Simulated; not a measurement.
# How the conductance of ZrB2/MoSe2/Hf changes with thickness, part 2 of 6

Aim: the conductance of ZrB2/MoSe2/Hf junctions as the barrier thickens. The lower electrode is ZrB2 AlB2(0001), the upper one Hf hcp(0001); the barrier is MoSe2 3R layers (two layers in the relaxed core). In the first transport cell, after relaxation, the nearest pair of electrode and barrier is B–Se at 3.25 Å, at a slant, too long for a bond, at the lower face and Hf–Se at 2.73 Å, along the normal, at the upper one. A gap without bonds adds to the barrier. All share a net of side 3.18 Å, which strains the lower electrode by +0.0 %, the upper one by -0.6 % and the barrier by -3.6 %, against typed lattice constants near PBE's. The first steps treat the bulk electrodes alone.

PBE+D3(BJ) DFT, plane waves, PAW files (the session's first sound run).

So far: Starting point; Layer spacing of the electrode, 3 atoms, electrode ZrB2 AlB2(0001).

**3. The strained electrode, 2 atoms, electrode Hf hcp(0001)**

System of this step: Hf. Symmetry: P6_3/mmc, No. 194, hexagonal system. The conventional cell has a = 3.180 Å, b = 3.180 Å, c = 5.072 Å, α = 90.00°, β = 90.00°, γ = 120.00°. Hf has 12 Hf at 3.13 to 3.18 Å nearest.

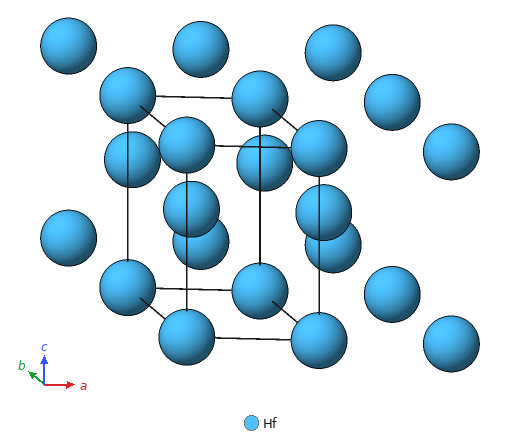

The cell of this step (hafnium blue). 2×2×1 cells are drawn. Some periodic images of atoms are drawn too.

The electrode is held to the junction's net and relaxed along the normal; its spacing is used for the ideal lead layers.

File input.yaml:

```yaml
crystal:
  lattice:
    - [3.18, 0.0, 0.0]
    - [-1.59, 2.753960784, 0.0]
    - [0.0, 0.0, 5.07209375]
  atoms:
    - { symbol: Hf, position: [0.0, 0.0, 0.0] }
    - { symbol: Hf, position: [0.3333333333, 0.6666666667, 0.5] }
kpoints:
  mp_grid: { grid: [12, 12, 6] }
scf:
  occupations: { method: fermi_dirac, width: 0.1 }
  max_iter: 150
hamiltonian:
  xc: pbe
  dispersion: d3bj
relax:
  f_tol: 0.01
  max_steps: 40
  cell: { fix: [a, b, angles] }
```

Launch:

```
dft run input.yaml --threads 4 --pin off --max-ram 10240MiB --backend cpu --events-out ev --progress --plain --runs-dir out
```

Numbers of over 12 decimals in the logs are rounded to 6 here.

What it wrote:

```text
[...]
Crystal: 2 atoms, lattice volume = 44.419 Å³
Basis set: ecut = 420 eV, 857 PW (Γ), exchange–correlation on 48×48×72 points (8 copies of the dense FFT grid, shifted against one another)
Bands: 32, of which v1, the nominal top of the filled ones, is band 26 counted from 1 (25 counted from 0)
Symmetry: 24 space group operations
[...]
k-points: 76 of 864
[...]
SCF iter   1: F=—  HF=-31443.653795 eV  |F-HF|=—  |Δ(HF+E_count)|=         —  Δρ=2.89e-3  dr2=1.77e-3  ethr=1.77e-3  ⟨swp⟩=4.3  Hψ=7973  notcnv=0
[...]
SCF iter   6: F=-31443.654306 eV  HF=-31443.654306 eV  |F-HF|=5.46e-9  |Δ(HF+E_count)|=   4.85e-7  Δρ=1.25e-5  dr2=3.38e-8  ethr=1.92e-10  ⟨swp⟩=5.3  Hψ=10383  notcnv=0
SCF 1 converged in 6 iterations: F = -31443.654306 eV  dr2 = 3.38e-8
[...]
relax step   1: F+E_penalty+E_count = -31443.65430561 eV  Δ(F+E_penalty+E_count) = +0.000e0 eV  max|allowed force component| = 1.573e-16 eV/Å  Δτ_max = 0.0000 Å  P = -1.748 GPa  Ω = 44.419 Å³  fix = [a, b, alpha, beta, gamma]  reactions: a -1.470, b -1.470 GPa  (6 SCF iters, dr2 threshold 1.00e-7 eV, accepted)
Crystal: 2 atoms, lattice volume = 43.475 Å³
[...]
SCF iter   6: F=-31443.655525 eV  HF=-31443.655525 eV  |F-HF|=2.25e-8  |Δ(HF+E_count)|=   3.07e-8  Δρ=4.96e-6  dr2=9.66e-9  ethr=1.83e-10  ⟨swp⟩=4.0  Hψ=8686  notcnv=0
SCF 2 converged in 6 iterations: F = -31443.655525 eV  dr2 = 9.66e-9
relax step   2: F+E_penalty+E_count = -31443.65552506 eV  Δ(F+E_penalty+E_count) = -1.219e-3 eV  max|allowed force component| = 2.313e-16 eV/Å  Δτ_max = 0.0000 Å  P = +0.686 GPa  Ω = 43.475 Å³  energy of the carried Pulay correction = +2.703e-4 eV  fix = [a, b, alpha, beta, gamma]  reactions: a -0.003, b -0.003 GPa  (6 SCF iters, dr2 threshold 2.00e-7 eV, accepted)
Crystal: 2 atoms, lattice volume = 43.921 Å³
[...]
SCF iter   5: F=-31443.658160 eV  HF=-31443.658160 eV  |F-HF|=1.77e-8  |Δ(HF+E_count)|=   2.61e-7  Δρ=7.08e-6  dr2=2.14e-8  ethr=3.85e-10  ⟨swp⟩=4.3  Hψ=8922  notcnv=0
SCF 3 converged in 5 iterations: F = -31443.658160 eV  dr2 = 2.14e-8
relax step   3: F+E_penalty+E_count = -31443.65815970 eV  Δ(F+E_penalty+E_count) = -2.635e-3 eV  max|allowed force component| = 1.665e-16 eV/Å  Δτ_max = 0.0000 Å  P = -0.499 GPa  Ω = 43.921 Å³  energy of the carried Pulay correction = +1.419e-4 eV  fix = [a, b, alpha, beta, gamma]  reactions: a -0.718, b -0.718 GPa  (5 SCF iters, dr2 threshold 2.00e-7 eV, accepted)
[...]
relax step   4: F+E_penalty+E_count = -31443.65816588 eV  Δ(F+E_penalty+E_count) = -6.181e-6 eV  max|allowed force component| = 2.868e-16 eV/Å  Δτ_max = 0.0000 Å  P = -0.466 GPa  Ω = 43.908 Å³  energy of the carried Pulay correction = +1.455e-4 eV  fix = [a, b, alpha, beta, gamma]  reactions: a -0.698, b -0.698 GPa  (4 SCF iters, dr2 threshold 9.24e-9 eV, accepted)
[...]
SCF iter   6: F=-31443.658022 eV  HF=-31443.658022 eV  |F-HF|=1.46e-11  |Δ(HF+E_count)|=  7.28e-12  Δρ=3.85e-8  dr2=5.38e-13  ethr=1.00e-12  ⟨swp⟩=5.8  Hψ=11582  notcnv=0
SCF 5 converged in 6 iterations: F = -31443.658022 eV  dr2 = 5.38e-13
relax step   5: F+E_penalty+E_count = -31443.65802233 eV  Δ(F+E_penalty+E_count) = +1.435e-4 eV  max|allowed force component| = 3.978e-16 eV/Å  Δτ_max = 0.0000 Å  P = -0.467 GPa  Ω = 43.908 Å³  fix = [a, b, alpha, beta, gamma]  reactions: a -0.698, b -0.698 GPa  stress off target by 4.05e-3 GPa on what of the cell is left free  SCF on the basis re-selected at this cell (its energy is not comparable with the rows above)  (6 SCF iters)
[...]
SCF converged after 6 iterations
Free energy (F): -31443.658022 eV
[...]
Internal energy: -31443.601637 eV  (E = F + TS)
E sigma→0 (E₀):  -31443.629829 eV
Entropy (-TS):   -0.056386 eV (-28.193 meV/atom)
Fermi energy:    20.310025 eV
[...]
--- Stress (GPa, compression-positive) ---
       -0.698219       0.000000       0.000000
        0.000000      -0.698219       0.000000
        0.000000       0.000000      -0.004047
  P = ⅓ Tr σ = -0.4668 GPa (-4.668 kbar)
--- Relaxed structure (4 steps of the walk, 4 accepted, 1 SCFs on fresh bases) ---
[...]
cell:  # Å, volume = 43.9083 Å³
    - [3.180000, 0, 0]
    - [-1.590000, 2.753961, 0]
    - [0, 0, 5.013738]
  atoms:
    - { symbol: Hf, position: [9.251858539620026e-18, -5.0885221963063406e-17, 0] }
    - { symbol: Hf, position: [0.333333, 0.666667, 0.500000] }
```

Wall time 6.8 s (4 threads of Arm Neoverse V1, shared host); peak memory 0.4 GiB.

The steps of the relaxation:

| step | energy less that of the first step (eV) | largest force component (eV/Å) | pressure (GPa) | volume (Å³) |
| --- | --- | --- | --- | --- |
| 1 | 0.0000 | 0.0000 | -1.75 | 44.42 |
| 2 | -0.0012 | 0.0000 | 0.69 | 43.47 |
| 3 | -0.0039 | 0.0000 | -0.50 | 43.92 |
| 4 | -0.0039 | 0.0000 | -0.47 | 43.91 |
| 5* | -0.0037 | 0.0000 | -0.47 | 43.91 |

Relaxation steps marked * repeat the geometry before them on a plane-wave basis chosen anew for their cell, so energy and pressure can jump there.

The run keeps the 24 symmetry operations that it works with, so distortions that break them were not tested.

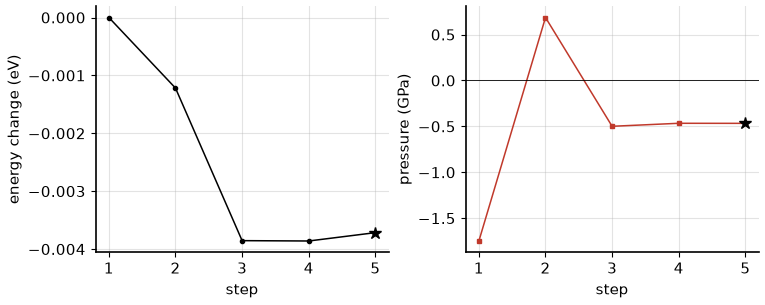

Energy and pressure along the relaxation. Stars mark steps on a basis chosen anew.

| conventional cell, symmetrised | before | after | change |
| --- | --- | --- | --- |
| a (Å) | 3.180 | 3.180 | -0.0 % |
| b (Å) | 3.180 | 3.180 | -0.0 % |
| c (Å) | 5.072 | 5.014 | -1.2 % |
| volume (Å³/atom) | 22.21 | 21.95 | -1.2 % |

The relaxed structure:

```xyz
2
Lattice="3.1800 0.0000 0.0000 -1.5900 2.7540 0.0000 0.0000 0.0000 5.0137" Properties=species:S:1:pos:R:3 pbc="T T T"
Hf    0.0000    0.0000    0.0000
Hf    0.0000    1.8360    2.5069
```

This step gave:

```yaml
free_energy: -31443.6580 eV
fermi_energy: 20.31 eV
pressure: -0.4668 GPa
```

The cell shrank by 1.2 % in volume.

**4. Relaxing the interfaces**

System of this step: ZrB2/MoSe2/Hf. The cell holds 16 atoms: 2 Zr, 4 B, 4 Se, 2 Mo and 4 Hf. Cell: a = 3.180 Å, b = 3.180 Å, c = 44.540 Å, α = 90.0°, β = 90.0°, γ = 120.0°. Vacuum lies along c.

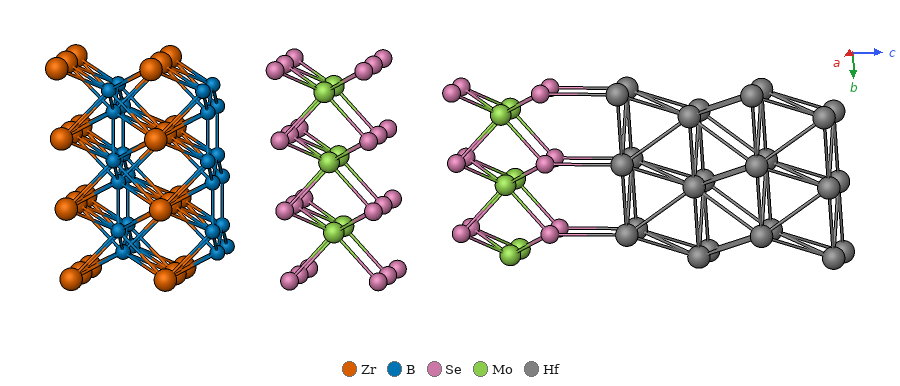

The cell of this step (zirconium orange, boron blue, selenium pink, molybdenum green, hafnium grey). Bonds to atoms that aren't drawn are left out. 2×3×1 cells are drawn. Some periodic images of atoms are drawn too.

The starting distances are typed guesses, too rough for a quantity that is exponential in distance. A short slab in vacuum serves: only the barrier and the layers next to it are taken over, and later cells can add or drop layers in the barrier's middle. The dipole correction removes the field that unlike faces would set up across the vacuum. Dispersion is added because the sheets are held by van der Waals forces.

File input.yaml:

```yaml
crystal:
  lattice:
    - [3.18, 0.0, 0.0]
    - [-1.59, 2.753960784, 0.0]
    - [0.0, 0.0, 44.5398072917]
  atoms:
    - { symbol: Zr, position: [0.0, 0.0, 0.1796146074] }
    - { symbol: B, position: [0.33333333, 0.66666667, 0.2194665984] }
    - { symbol: B, position: [0.66666667, 0.33333333, 0.2194665984] }
    - { symbol: Zr, position: [0.0, 0.0, 0.2593185894] }
    - { symbol: B, position: [0.33333333, 0.66666667, 0.2991705804] }
    - { symbol: B, position: [0.66666667, 0.33333333, 0.2991705804] }
    - { symbol: Se, position: [0.0, 0.0, 0.3642808756] }
    - { symbol: Mo, position: [0.66666667, 0.33333333, 0.4017754249] }
    - { symbol: Se, position: [0.0, 0.0, 0.4392699742] }
    - { symbol: Se, position: [0.66666667, 0.33333333, 0.5094693499] }
    - { symbol: Mo, position: [0.33333333, 0.66666667, 0.5469638992] }
    - { symbol: Se, position: [0.66666667, 0.33333333, 0.5844584485] }
    - { symbol: Hf, position: [0.66666667, 0.33333333, 0.6495687437] }
    - { symbol: Hf, position: [0.33333333, 0.66666667, 0.7065076267] }
    - { symbol: Hf, position: [0.66666667, 0.33333333, 0.7634465096] }
    - { symbol: Hf, position: [0.33333333, 0.66666667, 0.8203853926] }
kpoints:
  mp_grid: { grid: [8, 8, 1] }
scf:
  occupations: { method: fermi_dirac, width: 0.1 }
  max_iter: 150
hamiltonian:
  xc: pbe
  dispersion: d3bj
efield:
  axis: 3
  dipole_correction: true
relax:
  f_tol: 0.04
  max_steps: 60
output:
  forces: true
```

What it wrote:

```text
[...]
Crystal: 16 atoms, lattice volume = 390.062 Å³
Basis set: ecut = 420 eV, 7637 PW (Γ), exchange–correlation on 48×48×600 points (8 copies of the dense FFT grid, shifted against one another)
Bands: 140, of which v1, the nominal top of the filled ones, is band 116 counted from 1 (115 counted from 0)
Symmetry: 6 space group operations
[...]
k-points: 10 of 64 (time reversal used)
[...]
SCF iter   1: F=—  HF=-103675.958369 eV  |F-HF|=—  |Δ(HF+E_count)|=         —  Δρ=9.29e-3  dr2=1.47e1  ethr=1.77e-3  p=0.057 e·Å  D=2.65e-2 V/Å  ΔV_dip=-1.18 eV  dr2_dipole=1.41e1  V_vac-E_F(+/−)=4.40/5.56 eV  ⟨swp⟩=7.2  Hψ=5162  notcnv=0  defer=8
efield: sawtooth ramp at fractional position 0.9500 (placed from the atoms, in the widest stretch of the axis that holds none; the zero of the levels goes with the place), width 0.1000; the density the first Hamiltonian is built on has a dipole p = 0.057 e·Å; the dipole correction subtracts the counter field D = 2.65e-2 V/Å, which shifts the + side's vacuum level by -1.18 eV against the − side's; the planar-averaged density in the ramp window peaks in size at 3.2e-4 e/Å³
[...]
SCF iter   2: F=—  HF=-103675.735870 eV  |F-HF|=—  |Δ(HF+E_count)|=   2.22e-1  Δρ=6.46e-3  dr2=4.01e0  ethr=1.77e-3  p=0.016 e·Å  D=7.58e-3 V/Å  ΔV_dip=-0.34 eV  dr2_dipole=3.07e0  V_vac-E_F(+/−)=4.34/4.68 eV  ⟨swp⟩=2.8  Hψ=1921  notcnv=0  defer=29
[...]
SCF iter   9: F=-103675.657032 eV  HF=-103675.657037 eV  |F-HF|=5.31e-6  |Δ(HF+E_count)|=   4.59e-6  Δρ=2.20e-5  dr2=7.66e-6  ethr=1.72e-8  p=0.001 e·Å  D=4.08e-4 V/Å  ΔV_dip=-0.02 eV  dr2_dipole=2.47e-7  V_vac-E_F(+/−)=4.36/4.38 eV  ⟨swp⟩=4.5  Hψ=4699  notcnv=0
WARN: efield: at this solve's end the planar-averaged density reaches 4.63e-5 e/Å³ inside the ramp window [0.9275, 0.0725] (bound 1e-5 e/Å³); the window's nearer edge stands 4.77 Å from this solve's nearest atom along the axis. Its work functions, free energy, forces, stress, dipole, levels and responses can be off, and this figure does not tell by how much. A short vacuum, a low `basis.ecutwfc` or `basis.ecutrho_ratio` and negative occupations (`scf.occupations.method`) can put density there. See the manual's quickstart, § The vacuum guard
SCF 1 converged in 9 iterations: F = -103675.657032 eV  dr2 = 7.66e-6
[...]
relax step   1: F+E_penalty+E_count = -103675.65703164 eV  Δ(F+E_penalty+E_count) = +0.000e0 eV  max|allowed force component| = 1.292e0 eV/Å  Δτ_max = 0.0000 Å  (9 SCF iters, dr2 threshold 4.00e-5 eV, accepted)
[...]
SCF iter   1: F=—  HF=-103676.187598 eV  |F-HF|=—  |Δ(HF+E_count)|=         —  Δρ=1.11e-2  dr2=4.70e0  ethr=2.02e-3  p=0.001 e·Å  D=4.10e-4 V/Å  ΔV_dip=-0.02 eV  dr2_dipole=9.60e-1  V_vac-E_F(+/−)=4.38/4.40 eV  ⟨swp⟩=1.0  Hψ=4859  notcnv=0  defer=9
efield: sawtooth ramp at fractional position 0.9500 (handed on by an earlier solve), width 0.1000; the density the first Hamiltonian is built on has a dipole p = 0.001 e·Å; the dipole correction subtracts the counter field D = 4.10e-4 V/Å, which shifts the + side's vacuum level by -0.02 eV against the − side's; the planar-averaged density in the ramp window peaks in size at 3.3e-5 e/Å³
[...]
SCF iter   2: F=—  HF=-103675.995894 eV  |F-HF|=—  |Δ(HF+E_count)|=   1.92e-1  Δρ=7.00e-3  dr2=7.11e-1  ethr=2.02e-3  p=0.002 e·Å  D=9.18e-4 V/Å  ΔV_dip=-0.04 eV  dr2_dipole=1.56e-1  V_vac-E_F(+/−)=4.17/4.21 eV  ⟨swp⟩=2.8  Hψ=2048  notcnv=0  defer=10
[...]
SCF iter   8: F=-103675.914385 eV  HF=-103675.914420 eV  |F-HF|=3.57e-5  |Δ(HF+E_count)|=   1.13e-5  Δρ=3.54e-5  dr2=3.07e-5  ethr=4.31e-8  p=0.005 e·Å  D=2.43e-3 V/Å  ΔV_dip=-0.11 eV  dr2_dipole=1.01e-5  V_vac-E_F(+/−)=4.30/4.41 eV  ⟨swp⟩=4.6  Hψ=5518  notcnv=0
[...]
SCF 2 converged in 8 iterations: F = -103675.914385 eV  dr2 = 3.07e-5
relax step   2: F+E_penalty+E_count = -103675.91438453 eV  Δ(F+E_penalty+E_count) = -2.574e-1 eV  max|allowed force component| = 6.449e-1 eV/Å  Δτ_max = 0.1945 Å  (8 SCF iters, dr2 threshold 1.00e-4 eV, accepted)
SCF iter   1: F=—  HF=-103676.184453 eV  |F-HF|=—  |Δ(HF+E_count)|=         —  Δρ=1.12e-2  dr2=8.53e0  ethr=3.10e-3  p=0.005 e·Å  D=2.43e-3 V/Å  ΔV_dip=-0.11 eV  dr2_dipole=2.88e0  V_vac-E_F(+/−)=4.27/4.37 eV  ⟨swp⟩=4.1  Hψ=3333  notcnv=0  defer=4
[...]
SCF iter   8: F=-103675.996121 eV  HF=-103675.996128 eV  |F-HF|=6.63e-6  |Δ(HF+E_count)|=   2.95e-6  Δρ=1.92e-5  dr2=7.95e-6  ethr=1.12e-8  p=0.003 e·Å  D=1.20e-3 V/Å  ΔV_dip=-0.05 eV  dr2_dipole=3.17e-7  V_vac-E_F(+/−)=4.34/4.39 eV  ⟨swp⟩=3.3  Hψ=5271  notcnv=0
[...]
SCF 3 converged in 8 iterations: F = -103675.996121 eV  dr2 = 7.95e-6
relax step   3: F+E_penalty+E_count = -103675.99612130 eV  Δ(F+E_penalty+E_count) = -8.174e-2 eV  max|allowed force component| = 1.590e-1 eV/Å  Δτ_max = 0.1935 Å  (8 SCF iters, dr2 threshold 2.60e-5 eV, accepted)
[...]
relax step   4: F+E_penalty+E_count = -103676.01230298 eV  Δ(F+E_penalty+E_count) = -1.618e-2 eV  max|allowed force component| = 4.407e-2 eV/Å  Δτ_max = 0.1081 Å  (10 SCF iters, accepted)
[...]
SCF iter  11: F=-103676.019245 eV  HF=-103676.019245 eV  |F-HF|=1.14e-7  |Δ(HF+E_count)|=   8.69e-8  Δρ=1.53e-6  dr2=6.65e-8  ethr=4.31e-11  p=0.003 e·Å  D=1.25e-3 V/Å  ΔV_dip=-0.06 eV  dr2_dipole=5.59e-8  V_vac-E_F(+/−)=4.34/4.39 eV  ⟨swp⟩=6.2  Hψ=5363  notcnv=0
[...]
SCF 5 converged in 11 iterations: F = -103676.019245 eV  dr2 = 6.65e-8
relax step   5: F+E_penalty+E_count = -103676.01924529 eV  Δ(F+E_penalty+E_count) = -6.942e-3 eV  max|allowed force component| = 3.749e-2 eV/Å  Δτ_max = 0.0982 Å  (11 SCF iters, accepted)
SCF converged after 11 iterations
Free energy (F): -103676.019245 eV
[...]
Internal energy: -103675.695389 eV  (E = F + TS)
E sigma→0 (E₀):  -103675.857317 eV
Entropy (-TS):   -0.323857 eV (-20.241 meV/atom)
Fermi energy:    9.647079 eV
Dipole field:    D = 0.001020 V/Å  (p = 0.002198 e·Å, saw-weighted, corrected)
Work function:   Φ+ = 4.3449 eV   Φ− = 4.3902 eV
Levels:          The Fermi level and band energies are counted from a zero that moves with the ramp; work functions are not
Vacuum region:   at the solve's end the planar-averaged density reaches 2.06e-5 e/Å³ inside the ramp window [0.9275, 0.0725] (bound 1e-5 e/Å³)
[...]
--- Forces (eV/Å), atoms counted from 1 ---
  atom   1  Zr     0.00000000    -0.00000000     0.03386341
  atom   2  B     -0.00000000    -0.00000000     0.00538602
  atom   3  B      0.00000000     0.00000000     0.00631124
  atom   4  Zr     0.00000000    -0.00000000    -0.03742950
  atom   5  B      0.00000000    -0.00000000     0.01742343
  atom   6  B      0.00000000     0.00000000     0.01664050
  atom   7  Se     0.00000000    -0.00000000    -0.03525938
  atom   8  Mo     0.00000000     0.00000000     0.00808366
  atom   9  Se     0.00000000    -0.00000000    -0.01512647
  atom  10  Se     0.00000000    -0.00000000    -0.00047063
  atom  11  Mo     0.00000000     0.00000000     0.03749437
  atom  12  Se     0.00000000    -0.00000000    -0.00196084
  atom  13  Hf     0.00000000     0.00000000    -0.00405809
  atom  14  Hf     0.00000000    -0.00000000    -0.02516308
  atom  15  Hf     0.00000000     0.00000000     0.01253903
  atom  16  Hf     0.00000000    -0.00000000    -0.01828063
  max |Σ_I F_I| component: 6.97e-6 eV/Å
--- Relaxed structure (5 steps of the walk, 5 accepted, 0 SCFs on fresh bases) ---
  F+E_penalty+E_count = -103676.01924529 eV   max|allowed force component| = 3.749e-2 eV/Å
  atoms:
    - { symbol: Zr, position: [-2.8912057967412644e-17, 1.6190752459683132e-17, 0.187244] }
    - { symbol: B, position: [0.333333, 0.666667, 0.225041] }
    - { symbol: B, position: [0.666667, 0.333333, 0.225025] }
[...]
- { symbol: B, position: [0.333333, 0.666667, 0.302202] }
    - { symbol: B, position: [0.666667, 0.333333, 0.301956] }
    - { symbol: Se, position: [-2.8912057967412644e-17, 1.619075245968313e-17, 0.362371] }
    - { symbol: Mo, position: [0.666667, 0.333333, 0.401011] }
    - { symbol: Se, position: [-2.891205796741265e-17, 1.619075245968312e-17, 0.439383] }
    - { symbol: Se, position: [0.666667, 0.333333, 0.506793] }
    - { symbol: Mo, position: [0.333333, 0.666667, 0.545215] }
    - { symbol: Se, position: [0.666667, 0.333333, 0.584141] }
    - { symbol: Hf, position: [0.666667, 0.333333, 0.645507] }
    - { symbol: Hf, position: [0.333333, 0.666667, 0.700194] }
    - { symbol: Hf, position: [0.666667, 0.333333, 0.758818] }
    - { symbol: Hf, position: [0.333333, 0.666667, 0.812231] }
```

Elapsed: 89 s, on 4 threads; peak memory 1.6 GiB.

(Continued in part 3 of 6.)

[Logs are printed without paths, hosts, clocks, repeated set-up lines and the standing remarks that a program may print on its own settings, such as how far it seeks lower states.]

[Hosts, paths, dates, database ids (printed as entryN), source tags and the programs' standing remarks are cut or masked in the printed files.]
